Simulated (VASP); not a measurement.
# How biaxial strain in the (0001) plane changes Co

How do stress and energy of Co follow biaxial strain in the (0001) plane?

Program: VASP 6.6.1. Level of theory: PBEsol, spin-polarised from a ferromagnetic start; plane waves and PAW (Co), in the first sound run; inputs show where later runs differ. Results are calculated unless marked as measured.

### 1. The structure

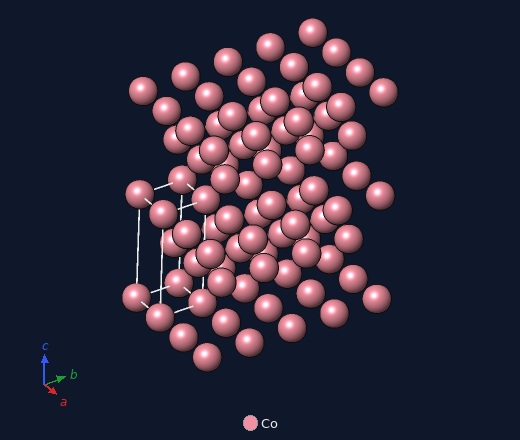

The starting structure, seen slightly off an axis (cobalt pink). 3×4×2 cells are drawn. Some periodic images of atoms are drawn too.

Structure file:

```cif
data_structure
_symmetry_space_group_name_H-M 'P 1'
_symmetry_Int_Tables_number 1
_cell_length_a 2.5100
_cell_length_b 2.5100
_cell_length_c 4.0712
_cell_angle_alpha 90.000
_cell_angle_beta 90.000
_cell_angle_gamma 120.000
_cell_volume 22.21
loop_
_atom_site_label
_atom_site_type_symbol
_atom_site_fract_x
_atom_site_fract_y
_atom_site_fract_z
_atom_site_occupancy
Co1 Co 0.00000 0.00000 0.00000 1
Co2 Co 0.33333 0.66667 0.50000 1
```

### 2. Relax the crystal, PBEsol

The series starts from the cell that this level prefers, so that zero strain is near zero stress.

This step took 2 runs in a row; the last is shown.

Level: PBEsol, spin-polarised from a ferromagnetic start; plane waves and PAW (Co).

File INCAR:

```
SYSTEM = Co
PREC = Accurate
ENCUT = 450
EDIFF = 1E-07
NELM = 120
ISMEAR = 1
SIGMA = 0.15
LREAL = .FALSE.
ALGO = Normal
GGA = PS
NBANDS = 18
ISPIN = 2
MAGMOM = 1.6 1.6
LASPH = .TRUE.
LMAXMIX = 4
LORBIT = 11
LWAVE = .FALSE.
LCHARG = .FALSE.
KPAR = 8
IBRION = 2
NSW = 40
ISIF = 3
EDIFFG = -0.005
POTIM = 0.4
```

File POSCAR:

```
Co
1.0
    2.4541319695      0.0000000000      0.0000000000
   -1.2270659847      2.1253406298      0.0000000000
    0.0000000000      0.0000000000      3.9613915627
Co
2
Direct
    0.0000000000      0.0000000000      0.0000000000
    0.3333333333      0.6666666667      0.5000000000
```

File KPOINTS:

```
Automatic mesh
0
Gamma
27 27 15
0 0 0
```

Potentials, in the order of the species: Co (PBE family, release 64).

Run with:

```bash
$ mpirun -np 8 vasp_std
```

Log:

```text
[banner, memory and clock lines left out]
running    8 mpi-ranks, on    1 nodes
[...]
|                                                                             |
|           W    W    AA    RRRRR   N    N  II  N    N   GGGG   !!!           |
|           W    W   A  A   R    R  NN   N  II  NN   N  G    G  !!!           |
|           W    W  A    A  R    R  N N  N  II  N N  N  G       !!!           |
|           W WW W  AAAAAA  RRRRR   N  N N  II  N  N N  G  GGG   !            |
|           WW  WW  A    A  R   R   N   NN  II  N   NN  G    G                |
|           W    W  A    A  R    R  N    N  II  N    N   GGGG   !!!           |
|                                                                             |
|     For optimal performance we recommend to set                             |
|       NCORE = 2 up to number-of-cores-per-socket                            |
|     NCORE specifies how many cores store one orbital (NPAR=cpu/NCORE).      |
|     This setting can greatly improve the performance of VASP for DFT.       |
[...]
DAV:   4    -0.154737222844E+02    0.22272E-05   -0.11225E-06 51490   0.116E-02    0.104E-02
DAV:   5    -0.154737205097E+02    0.17747E-05   -0.43047E-07 64096   0.837E-03    0.151E-03
DAV:   6    -0.154737204434E+02    0.66316E-07   -0.45105E-08 22884   0.202E-03
   2 F= -.15473720E+02 E0= -.15473780E+02  d E =-.333329E-06  mag=     3.1342
 trial-energy change:   -0.000000  1 .order   -0.000000   -0.000014    0.000013
 step:   0.5099(harm=  0.5099)  dis= 0.00000  next Energy=   -15.473724 (dE=-0.351E-05)
[...]
N       E                     dE             d eps       ncg     rms          rms(c)
DAV:   1    -0.154737651594E+02   -0.44650E-04   -0.35904E-04 45550   0.342E-01    0.520E-02
DAV:   2    -0.154737315761E+02    0.33583E-04   -0.12207E-04 46186   0.235E-01    0.321E-02
DAV:   3    -0.154737247739E+02    0.68022E-05   -0.14124E-05 46070   0.765E-02    0.142E-02
DAV:   4    -0.154737240393E+02    0.73459E-06   -0.26902E-07 48156   0.571E-03    0.509E-03
DAV:   5    -0.154737232617E+02    0.77760E-06   -0.76999E-08 24724   0.414E-03    0.790E-04
DAV:   6    -0.154737233055E+02   -0.43799E-07   -0.42534E-08 22018   0.205E-03
   3 F= -.15473723E+02 E0= -.15473784E+02  d E =-.319541E-05  mag=     3.1348
[...]
reached required accuracy - stopping structural energy minimisation
```

Elapsed: 46 s, on 8 MPI ranks of Intel Xeon 6975P-C (Granite Rapids), shared host; peak memory 2.8 GiB; 5.5 min of CPU time.

The logs omit lines about the potential files and the build; timing stands in the text.

OUTCAR, selected parts (step 2):

```text
  Total        0.0025158      0.0025158      0.0024225      0.0000000      0.0000000      0.0000000
  in kB        0.1951703      0.1951703      0.1879311      0.0000000      0.0000000      0.0000000
  external PRESSURE =       0.1927572 kB  Pullay stress =       0.0000000 kB

 POSITION                                       TOTAL-FORCE (eV/Angst)
 -----------------------------------------------------------------------------------
     -0.00000      0.00000      0.00000        -0.000000     -0.000000      0.000000
     -0.00000      1.41668      1.98039         0.000000      0.000000     -0.000000
 -----------------------------------------------------------------------------------
    total drift:                               -0.000000      0.000000     -0.000000

  FREE ENERGIE OF THE ION-ELECTRON SYSTEM (eV)
  ---------------------------------------------------
  free  energy   TOTEN  =       -15.4737233055 eV

  energy  without entropy=      -15.4739066333  energy(sigma->0) =      -15.47378441

 reached required accuracy - stopping structural energy minimisation

 magnetization (x)
# of ion       s       p       d       tot
------------------------------------------
    1       -0.015  -0.052   1.641   1.574
    2       -0.015  -0.052   1.641   1.574
--------------------------------------------------
tot         -0.031  -0.105   3.283   3.148

[... 3 further parts left out ...]
[key lines of the parts left out:]
E-fermi :  10.7741
```

This run gave:

* energy(sigma→0) of the program: -15.4738 eV
* stress, compression positive: xx, yy, zz 0.02, 0.02, 0.02 GPa
* volume: 20.653 Å³
* ionic steps: 3

### 3. Strain along the normal, PBEsol

One member in full: the plane is strained by 1 %, and the strain along the normal is moved by secant steps until the normal stress is under 0.012 GPa or five steps are spent; the atoms relax at each step.

This step took 3 runs, each at a new trial strain with the atoms of the one before; the last is shown.

Level: PBEsol, spin-polarised from a ferromagnetic start; plane waves and PAW (Co).

Changes to INCAR since step 2:

```diff
@@ -18,7 +18,7 @@
 LCHARG = .FALSE.
-KPAR = 8
-IBRION = 2
-NSW = 40
-ISIF = 3
-EDIFFG = -0.005
-POTIM = 0.4
+KPAR = 2
+IBRION = 1
+NSW = 25
+ISIF = 2
+EDIFFG = -0.004
+POTIM = 0.3
```

File POSCAR:

```
Co
1.0
    2.4782983380      0.0000000000      0.0000000000
   -1.2391491690      2.1462693190      0.0000000000
    0.0000000000      0.0000000000      3.9386555910
Co
2
Direct
    0.0000000000      0.0000000000      0.0000000000
    0.3333333333      0.6666666667      0.5000000000
```

KPOINTS is that of step 2.

Run with:

```bash
$ mpirun -np 2 vasp_std
```

Log:

```text
[banner, memory and clock lines left out]
running    2 mpi-ranks, on    1 nodes
[...]
[... a notice as in an earlier step ...]

 LDA part: xc-table for (Slater+PW92), standard interpolation
 POSCAR, INCAR and KPOINTS ok, starting setup
[...]
entering main loop
       N       E                     dE             d eps       ncg     rms          rms(c)
DAV:   1     0.759730862596E+02    0.75973E+02   -0.69404E+03 45568   0.116E+03
DAV:   2    -0.147122041301E+02   -0.90685E+02   -0.82199E+02 43430   0.218E+02
DAV:   3    -0.179621903183E+02   -0.32500E+01   -0.31516E+01 47946   0.534E+01
DAV:   4    -0.180184248002E+02   -0.56234E-01   -0.56191E-01 56244   0.582E+00
[...]
DAV:  12    -0.154673799521E+02    0.77809E-05   -0.84606E-06 47604   0.241E-02    0.174E-02
DAV:  13    -0.154673783172E+02    0.16349E-05   -0.23957E-06 67140   0.200E-02    0.107E-02
DAV:  14    -0.154673783487E+02   -0.31496E-07   -0.34289E-07 51268   0.741E-03
   1 F= -.15467378E+02 E0= -.15467534E+02  d E =-.154674E+02  mag=     3.1451
 BRION: g(F)=  0.124E-49 g(S)=  0.000E+00
 reached required accuracy - stopping structural energy minimisation
```

It took 78 s on 2 MPI ranks; peak memory 0.68 GiB.

Parts of OUTCAR (step 3):

```text
  Total       -0.6597940     -0.6597940     -0.0003957      0.0000000      0.0000000      0.0000000
  in kB      -50.4583641    -50.4583641     -0.0302622      0.0000000      0.0000000      0.0000000
  external PRESSURE =     -33.6489968 kB  Pullay stress =       0.0000000 kB

 POSITION                                       TOTAL-FORCE (eV/Angst)
 -----------------------------------------------------------------------------------
      0.00000      0.00000      0.00000         0.000000      0.000000      0.000000
     -0.00000      1.43085      1.96933        -0.000000     -0.000000      0.000000
 -----------------------------------------------------------------------------------
    total drift:                               -0.000000      0.000000     -0.000000

  FREE ENERGIE OF THE ION-ELECTRON SYSTEM (eV)
  ---------------------------------------------------
  free  energy   TOTEN  =       -15.4673783487 eV

  energy  without entropy=      -15.4678445548  energy(sigma->0) =      -15.46753375

 magnetization (x)
# of ion       s       p       d       tot
------------------------------------------
    1       -0.015  -0.053   1.650   1.582
    2       -0.015  -0.053   1.650   1.582
--------------------------------------------------
tot         -0.031  -0.106   3.300   3.163

[... 2 parts as in an earlier step ...]

[... 2 further parts left out ...]
[key lines of the parts left out:]
E-fermi :  10.5578
```

Numbers from this step:

| Property | Result |
| --- | --- |
| energy(sigma→0) of the program | -15.4675 eV |
| stress, compression positive | xx, yy, zz -5.05, -5.05, 0.00 GPa |
| ionic steps | 1 |

### 4. The table

The other members went through these steps as far as the tables show, with the same cutoff and, step by step, the same mesh; 25 runs are not shown. The session took 1.5 core hours (wall time by ranks) on a shared machine.

| in-plane strain (%) | strain along the normal (%) | in-plane stress, tension positive (GPa) | energy above the unstrained row (meV/atom) |
| --- | --- | --- | --- |
| -2.000 | 1.151 | -11.823 | 14.948 |
| -1.500 | 0.856 | -8.623 | 8.361 |
| -1.000 | 0.567 | -5.602 | 3.731 |
| -0.500 | 0.283 | -2.733 | 0.969 |
| 0 | 0.000 | 0.008 | 0.000 |
| 0.500 | -0.280 | ? | ? |
| 1.000 | -0.559 | 5.046 | 3.120 |
| 1.500 | -0.839 | 7.356 | 7.046 |
| 2.000 | -1.124 | 9.523 | 12.439 |

### 5. A fit to the known rows

Fitting a parabola to the 8 known rows (e: strain in %) gives stress = − 0.2892 e² + 5.332 e + 0.01031 in GPa; the residuals are 0.0086 GPa r.m.s.

For the withheld row, e = 0.5, the fit gives 2.604 GPa.

### 6. Checking the prediction

The calculation gives 2.593 GPa, so the prediction is 0.011 GPa too high, within twice the residual of the fit.

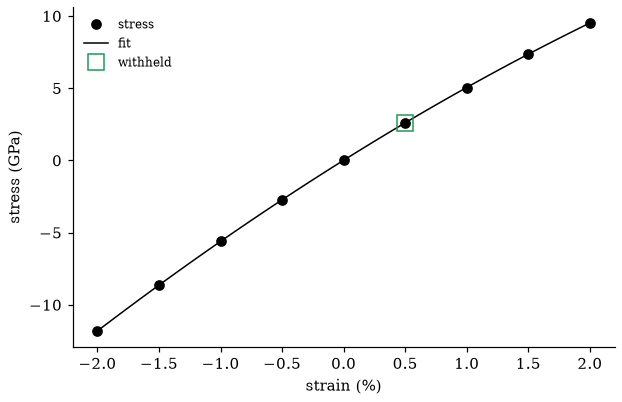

The rows, the fit and the withheld row.

Slopes at zero strain, from cubics through all rows: strain ratio -0.561, stress over strain 532 GPa. For (0001) the ratio is −2C₁₃/C₃₃.

### 7. Results

```
error of the predicted stress      : 0.011 GPa
ratio of normal to in-plane strain : -0.561
biaxial modulus                    : 532 GPa
```

**Reading.** As a check, the curvature of the energy gives 531 GPa for the same modulus (energy per volume = M × strain²), 0 % from the slope of the stress. The energy also has a linear term worth 0.15 GPa that the stress column lacks, a mark of the finite basis or of the smearing. These are static values: temperature and zero-point motion are left out. In a metal the slopes also depend on mesh and smearing, which were held through the series.

[Lines on the potential files, build, host, timing and source positions are cut from VASP's logs without a mark.]

[Logs are printed without paths, hosts, clocks, repeated set-up lines and the standing remarks that a program may print on its own settings, such as how far it seeks lower states.]

[Hosts, paths, dates, database ids (printed as entryN), source tags and the programs' standing remarks are cut or masked in the printed files.]

[In band tables of VASP the shares of atoms and orbitals are scaled to a sum of 1 inside the atoms' spheres.]
